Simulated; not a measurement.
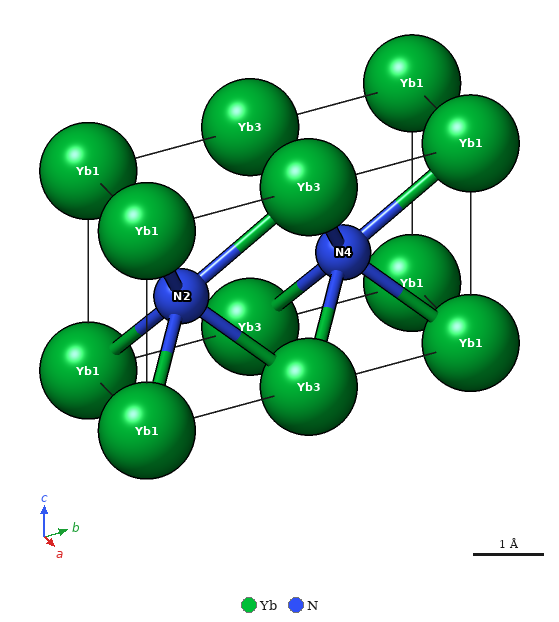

Figure 1. The structure as given in the input (ball-and-stick view of the cell of the calculation, seen slightly off an axis; atoms are numbered from 1 in the order of the input). An atom can appear more than once, as a periodic image.

# Geometry relaxation of YbN

System: YbN (P-6m2, 4 atoms in the cell).
Method: DFT r2SCAN, scalar-relativistic, plane waves, PAW.

The structure was built on a prototype by a generator; it need not be a known phase. The run did not end well. It belongs to a series of runs on one base structure; here: volume 13.887 Å³/atom. Figures and captions count atoms from 1; the log counts them from 0 in places.

**The input**
```yaml
crystal:
  lattice:
    - [3.2811270558, 0.0, 0.0]
    - [-3.2811270558, 5.6830787665, 0.0]
    - [0.0, 0.0, 2.9789448972]
  atoms:
    - { symbol: Yb, position: [1.0, 0.0, 0.0], spin: 0.86 }
    - { symbol: "N", position: [0.6666666667, 0.1666666667, 0.5] }
    - { symbol: Yb, position: [1.0, 0.5, 0.0], spin: -0.86 }
    - { symbol: "N", position: [0.6666666667, 0.6666666667, 0.5] }
basis:
  ecutwfc: 500
  ecutrho_ratio: 4
kpoints:
  mp_grid: { grid: [12, 6, 12] }
hamiltonian:
  xc: r2scan
scf:
  occupations: { method: gaussian, width: 0.05 }
  lower_state_search: light
output:
  forces: true
  stress: true
  eigenvalues: true
  populations: true
magnetization:
  spin_polarized: true
relax:
  f_tol: 0.02
  max_steps: 40
  cell: { stress_tol: 0.2, fix: [volume] }
```

Launched with:
```bash
dft run input.yaml --threads 2 --pin off --max-ram 2662MiB --backend cpu --events-out ev --progress --plain --runs-dir out
```

**What the program printed**
```
Yb: projections on atomic orbitals take those of the free atom [Kr 4d10] 4f14 5s2 5p6 5d0 6s2, of charge +0.00 (hamiltonian.pseudopotentials.projection_atoms); the dataset's partial waves leave at most 1.5e-4 of an orbital's norm unspanned inside its sphere
Engine: dft, aarch64-unknown-linux-gnu
Pseudopotentials: kind: paw
Pseudopotential: Yb, paw, valence charge 24, recommended cutoff 500 eV (meta_gga), Yb.paw
Pseudopotential: N, paw, valence charge 5, recommended cutoff 500 eV (meta_gga), N.paw
Functional definition: r2SCAN
  parameter k0 = 0.174
  parameter k1 = 0.065
  parameter a1 = 4.9479
  exchange = r2scan_x(k0 = k0, k1 = k1, a1 = a1)
  correlation = r2scan_c
Crystal: 4 atoms, lattice volume = 55.548 Å³
Basis set: ecut = 500 eV, 1405 PW (Γ), exchange–correlation on 96×192×96 points (64 copies of the dense FFT grid, shifted against one another)
Bands: 36, of which v1, the nominal top of the filled ones, is band 29 counted from 1 (28 counted from 0)
Symmetry: 4 space group operations
Space group: Pmm2 (ITA 25), of the structure as read, at distance tolerance 3.8e-5 Å
Magnetic group: BNS 25.64 (UNI 162), of the structure as read, at distance tolerance 3.8e-5 Å
k-points: 175 of 864 (time reversal used)
Non-local potential: Yb, projectors of the file, l = 0: 3, l = 1: 2, l = 2: 2, l = 3: 3
Non-local potential: N, projectors of the file, l = 0: 2, l = 1: 2, l = 2: 1
PAW form: soft (Blöchl's): semilocal exchange-correlation on the pseudo side does not see the compensation charge
PAW frozen core: Yb, regenerated for the run's functional (the file was generated under x = pbe(κ = 0.804, μ = 0.2195149727645171), c = pbe(β = 0.06672455060314922))
PAW frozen core: N, regenerated for the run's functional (the file was generated under x = pbe(κ = 0.804, μ = 0.2195149727645171), c = pbe(β = 0.06672455060314922))
PAW one-centre angular grid: Yb, 2702 points (default); XC on 160 Gauss nodes
PAW one-centre angular grid: N, 302 points (default); XC on 160 Gauss nodes
Initial density: superposition of atomic densities (chi_scale 0.1, normalization cell)
Starting moments: Σ|m| = 1.72 μB on 2 of 4 sites
Starting magnetic order: antiferromagnet; a translation exchanges its spin sublattices: spin-degenerate at every k-point
Initial wavefunctions: pseudopotential atomic-orbital guess
Functional: x = r2scan, c = r2scan; τ floored in thin density (d = 2e-4 eV/Å³)
SCF iter   1: F=—  HF=-28387.471393 eV  |F-HF|=—  |Δ(HF+E_count)|=         —  Δρ=8.09e-2 (↑8.09e-2 ↓8.09e-2)  dr2=1.93e1  dr2_τ=3.24e-1  dr2_m=9.37e-2  M=0.000 μB ∫|m|=1.297 μB  β_m=0.30  ethr=3.10e-3  ⟨swp⟩=5.5  Hψ=27541  notcnv=0  defer=9
Mixer restart at iter 1: flushing history
preconditioner: auto → Kerker (q_TF=auto, 2.748 Å⁻¹)  [metal: Δε(μ)=0.002 eV  Ē_g=13.279 eV  σ=0.050 eV  W_gap=0.02  n_scr=16 (ndim 8)  ℏωp=36.6 eV  f_vac=0.000  D(μ)=17.00/eV (n_scr^D=388)]
spin=Collinear: Kerker preconditioning applied to the charge; magnetization (m = ρ↑ − ρ↓) channel mixes plain (no charge-response kernel on spin).
SCF iter   2: F=—  HF=-28386.261819 eV  |F-HF|=—  |Δ(HF+E_count)|=    1.21e0  Δρ=4.39e-2 (↑4.39e-2 ↓4.39e-2)  dr2=6.69e0  dr2_τ=2.91e-2  dr2_m=2.22e-2  M=0.000 μB ∫|m|=1.225 μB  β_m=0.30  ethr=3.10e-3  ⟨swp⟩=4.0  Hψ=13558  notcnv=0  defer=315  κ⁻¹=1.0e0(r=1)
SCF iter   3: F=—  HF=-28385.360054 eV  |F-HF|=—  |Δ(HF+E_count)|=   9.02e-1  Δρ=2.24e-2 (↑2.24e-2 ↓2.24e-2)  dr2=1.19e0  dr2_τ=9.48e-3  dr2_m=1.09e-2  M=0.000 μB ∫|m|=1.272 μB  β_m=0.30  ethr=3.10e-3  ⟨swp⟩=3.0  Hψ=12829  notcnv=0  defer=308  κ⁻¹=8.3e-2(r=2)
SCF iter   4: F=—  HF=-28385.385480 eV  |F-HF|=—  |Δ(HF+E_count)|=   2.54e-2  Δρ=1.72e-2 (↑1.72e-2 ↓1.72e-2)  dr2=4.46e-1  dr2_τ=4.48e-3  dr2_m=1.02e-2  M=0.000 μB ∫|m|=1.327 μB  β_m=0.30  ethr=2.06e-3  ⟨swp⟩=2.8  Hψ=8796  notcnv=0  defer=315  κ⁻¹=7.6e-3(r=3)
SCF iter   5: F=—  HF=-28385.453211 eV  |F-HF|=—  |Δ(HF+E_count)|=   6.77e-2  Δρ=9.40e-3 (↑9.40e-3 ↓9.40e-3)  dr2=6.08e-2  dr2_τ=7.21e-4  dr2_m=2.57e-2  M=0.000 μB ∫|m|=1.529 μB  β_m=0.30  ethr=7.70e-4  ⟨swp⟩=3.0  Hψ=13114  notcnv=0  defer=315  κ⁻¹=1.0e-3(r=4)
SCF iter   6: F=—  HF=-28385.794484 eV  |F-HF|=—  |Δ(HF+E_count)|=         —  Δρ=1.43e-2 (↑1.43e-2 ↓1.43e-2)  dr2=4.31e-2  dr2_τ=6.87e-4  dr2_m=8.93e-2  M=0.000 μB ∫|m|=1.785 μB  β_m=1.00  ethr=1.05e-4  ⟨swp⟩=2.8  Hψ=13881  notcnv=0  defer=317
Mixer restart at iter 6: flushing history
SCF iter   7: F=—  HF=-28385.688237 eV  |F-HF|=—  |Δ(HF+E_count)|=   1.06e-1  Δρ=3.40e-3 (↑3.40e-3 ↓3.40e-3)  dr2=1.45e-2  dr2_τ=6.40e-4  dr2_m=7.77e-4  M=0.000 μB ∫|m|=1.817 μB  β_m=0.30  ethr=8.62e-5  ⟨swp⟩=3.7  Hψ=16529  notcnv=0  defer=317
SCF iter   8: F=—  HF=-28385.672549 eV  |F-HF|=—  |Δ(HF+E_count)|=   1.57e-2  Δρ=2.51e-3 (↑2.51e-3 ↓2.51e-3)  dr2=6.73e-3  dr2_τ=1.31e-4  dr2_m=1.72e-3  M=0.000 μB ∫|m|=1.833 μB  β_m=0.30  ethr=2.49e-5  ⟨swp⟩=3.0  Hψ=14161  notcnv=0  defer=320  κ⁻¹=1.0e0(r=1)
SCF iter   9: F=—  HF=-28385.675033 eV  |F-HF|=—  |Δ(HF+E_count)|=   2.48e-3  Δρ=2.17e-3 (↑2.17e-3 ↓2.17e-3)  dr2=5.32e-3  dr2_τ=3.89e-5  dr2_m=1.26e-3  M=0.000 μB ∫|m|=1.835 μB  β_m=0.30  ethr=1.16e-5  ⟨swp⟩=1.3  Hψ=6345  notcnv=0  defer=320  κ⁻¹=8.1e-3(r=2)
SCF iter  10: F=—  HF=-28385.682364 eV  |F-HF|=—  |Δ(HF+E_count)|=   7.33e-3  Δρ=1.28e-3 (↑1.28e-3 ↓1.28e-3)  dr2=2.25e-3  dr2_τ=6.66e-6  dr2_m=4.32e-4  M=0.000 μB ∫|m|=1.856 μB  β_m=0.30  ethr=9.17e-6  ⟨swp⟩=2.0  Hψ=11779  notcnv=0  defer=320  κ⁻¹=2.2e-3(r=3)
SCF iter  11: F=—  HF=-28385.684243 eV  |F-HF|=—  |Δ(HF+E_count)|=   1.88e-3  Δρ=8.43e-4 (↑8.43e-4 ↓8.43e-4)  dr2=1.03e-3  dr2_τ=5.08e-6  dr2_m=1.76e-4  M=0.000 μB ∫|m|=1.866 μB  β_m=0.30  ethr=3.89e-6  ⟨swp⟩=2.0  Hψ=11482  notcnv=0  defer=320  κ⁻¹=1.6e-3(r=4)
SCF iter  12: F=—  HF=-28385.684952 eV  |F-HF|=—  |Δ(HF+E_count)|=   7.09e-4  Δρ=4.29e-4 (↑4.29e-4 ↓4.29e-4)  dr2=2.06e-4  dr2_τ=1.21e-6  dr2_m=5.94e-5  M=0.000 μB ∫|m|=1.871 μB  β_m=0.30  ethr=1.78e-6  ⟨swp⟩=2.0  Hψ=11372  notcnv=0  defer=320  κ⁻¹=3.6e-4(r=5)
SCF iter  13: F=—  HF=-28385.685040 eV  |F-HF|=—  |Δ(HF+E_count)|=   8.76e-5  Δρ=2.46e-4 (↑2.46e-4 ↓2.46e-4)  dr2=4.46e-5  dr2_τ=5.22e-7  dr2_m=2.06e-5  M=0.000 μB ∫|m|=1.872 μB  β_m=0.30  ethr=3.56e-7  ⟨swp⟩=2.0  Hψ=11956  notcnv=0  defer=320  κ⁻¹=2.0e-4(r=6)
SCF iter  14: F=—  HF=-28385.685083 eV  |F-HF|=—  |Δ(HF+E_count)|=   4.34e-5  Δρ=6.72e-5 (↑6.72e-5 ↓6.72e-5)  dr2=4.84e-6  dr2_τ=6.81e-8  dr2_m=3.43e-7  M=0.000 μB ∫|m|=1.869 μB  β_m=0.30  ethr=7.69e-8  ⟨swp⟩=2.0  Hψ=11980  notcnv=0  defer=319  κ⁻¹=6.7e-6(r=7)
SCF iter  15: F=—  HF=-28386.130658 eV  |F-HF|=—  |Δ(HF+E_count)|=         —  Δρ=2.20e-2 (↑2.20e-2 ↓2.20e-2)  dr2=1.14e-1  dr2_τ=9.14e-4  dr2_m=1.93e-1  M=0.000 μB ∫|m|=1.431 μB  β_m=1.00  ethr=8.34e-9  ⟨swp⟩=2.0  Hψ=9568  notcnv=0  defer=319
Mixer restart at iter 15: flushing history
SCF iter  16: F=—  HF=-28385.322867 eV  |F-HF|=—  |Δ(HF+E_count)|=         —  Δρ=7.30e-3 (↑7.30e-3 ↓7.30e-3)  dr2=9.12e-3  dr2_τ=1.06e-3  dr2_m=2.46e-2  M=0.000 μB ∫|m|=1.277 μB  β_m=1.00  ethr=8.62e-5  ⟨swp⟩=4.1  Hψ=16873  notcnv=0  defer=320
Mixer restart at iter 16: flushing history
SCF iter  17: F=—  HF=-28385.472688 eV  |F-HF|=—  |Δ(HF+E_count)|=         —  Δρ=1.27e-2 (↑1.27e-2 ↓1.27e-2)  dr2=2.59e-1  dr2_τ=9.07e-4  dr2_m=1.05e-2  M=0.000 μB ∫|m|=1.217 μB  ethr=8.62e-5  ⟨swp⟩=3.1  Hψ=17478  notcnv=0  defer=307
Mixer restart at iter 17: flushing history
SCF iter  18: F=—  HF=-28385.685082 eV  |F-HF|=—  |Δ(HF+E_count)|=         —  Δρ=8.11e-5 (↑8.11e-5 ↓8.11e-5)  dr2=7.80e-6  dr2_τ=4.20e-8  dr2_m=8.11e-7  M=0.000 μB ∫|m|=1.869 μB  β_m=0.30  ethr=8.34e-9  ⟨swp⟩=7.3  Hψ=19553  notcnv=0  defer=267
SCF iter  19: F=—  HF=-28385.685081 eV  |F-HF|=—  |Δ(HF+E_count)|=   5.15e-7  Δρ=3.07e-5 (↑3.07e-5 ↓3.07e-5)  dr2=8.77e-7  dr2_τ=5.38e-8  dr2_m=6.77e-8  M=0.000 μB ∫|m|=1.869 μB  β_m=0.30  ethr=8.34e-9  ⟨swp⟩=2.0  Hψ=10798  notcnv=0  defer=267  κ⁻¹=1.0e0(r=1)
SCF iter  20: F=—  HF=-28385.685081 eV  |F-HF|=—  |Δ(HF+E_count)|=   1.05e-7  Δρ=2.30e-5 (↑2.30e-5 ↓2.30e-5)  dr2=5.13e-7  dr2_τ=8.55e-9  dr2_m=4.13e-8  M=0.000 μB ∫|m|=1.869 μB  β_m=0.30  ethr=1.51e-9  ⟨swp⟩=2.0  Hψ=11387  notcnv=0  defer=267  κ⁻¹=1.6e-2(r=2)
SCF iter  21: F=—  HF=-28385.685082 eV  |F-HF|=—  |Δ(HF+E_count)|=   6.61e-7  Δρ=1.48e-5 (↑1.48e-5 ↓1.48e-5)  dr2=2.37e-7  dr2_τ=3.00e-9  dr2_m=5.07e-8  M=0.000 μB ∫|m|=1.869 μB  β_m=0.30  ethr=8.84e-10  ⟨swp⟩=2.0  Hψ=11391  notcnv=0  defer=267  κ⁻¹=3.4e-3(r=3)
SCF iter  22: F=—  HF=-28385.685082 eV  |F-HF|=—  |Δ(HF+E_count)|=   3.74e-7  Δρ=2.27e-5 (↑2.27e-5 ↓2.27e-5)  dr2=6.94e-7  dr2_τ=2.00e-9  dr2_m=8.88e-8  M=0.000 μB ∫|m|=1.869 μB  β_m=0.30  ethr=4.08e-10  ⟨swp⟩=2.0  Hψ=11370  notcnv=0  defer=267  κ⁻¹=9.0e-4(r=4)
SCF iter  23: F=—  HF=-28385.685082 eV  |F-HF|=—  |Δ(HF+E_count)|=   1.10e-7  Δρ=2.04e-5 (↑2.04e-5 ↓2.04e-5)  dr2=5.63e-7  dr2_τ=1.45e-9  dr2_m=7.99e-8  M=0.000 μB ∫|m|=1.869 μB  β_m=0.30  ethr=4.08e-10  ⟨swp⟩=1.8  Hψ=8944  notcnv=0  defer=267  κ⁻¹=1.3e-4(r=5)
SCF iter  24: F=—  HF=-28385.685082 eV  |F-HF|=—  |Δ(HF+E_count)|=   1.11e-7  Δρ=1.76e-5 (↑1.76e-5 ↓1.76e-5)  dr2=4.18e-7  dr2_τ=1.06e-9  dr2_m=6.39e-8  M=0.000 μB ∫|m|=1.869 μB  β_m=0.30  ethr=4.08e-10  ⟨swp⟩=2.6  Hψ=10842  notcnv=0  defer=267  κ⁻¹=1.5e-5(r=6)
SCF iter  25: F=—  HF=-28385.685083 eV  |F-HF|=—  |Δ(HF+E_count)|=   2.30e-7  Δρ=4.86e-6 (↑4.86e-6 ↓4.86e-6)  dr2=3.10e-8  dr2_τ=3.96e-10  dr2_m=6.23e-9  M=0.000 μB ∫|m|=1.869 μB  β_m=0.30  ethr=4.08e-10  ⟨swp⟩=2.0  Hψ=11449  notcnv=0  defer=266  κ⁻¹=5.4e-6(r=7)
SCF iter  26: F=—  HF=-28385.685083 eV  |F-HF|=—  |Δ(HF+E_count)|=   4.52e-9  Δρ=2.10e-6 (↑2.10e-6 ↓2.10e-6)  dr2=4.14e-9  dr2_τ=2.29e-11  dr2_m=7.25e-10  M=0.000 μB ∫|m|=1.869 μB  β_m=0.30  ethr=5.35e-11  ⟨swp⟩=3.0  Hψ=15623  notcnv=0  defer=266  κ⁻¹=4.9e-6(r=8)
SCF iter  27: F=—  HF=-28385.685083 eV  |F-HF|=—  |Δ(HF+E_count)|=   3.20e-9  Δρ=2.70e-6 (↑2.70e-6 ↓2.70e-6)  dr2=8.32e-9  dr2_τ=2.22e-11  dr2_m=1.24e-9  M=0.000 μB ∫|m|=1.869 μB  β_m=0.30  ethr=7.13e-12  ⟨swp⟩=2.0  Hψ=11354  notcnv=0  defer=266  κ⁻¹=3.2e-5(r=8)
```

**Outcome**

```tsv
quantity	value
outcome	stopped at the time limit
space group (tolerance 0.01 Å)	P-6m2 (187)
hardware	2 threads of Arm Neoverse V1, 24 GiB of memory available, shared host
wall time	2.5 min (CPU time 4.9 min)
peak memory	1.1 GiB
```

**Diagnosis**

The run was cut off by its time limit, so the output is incomplete.
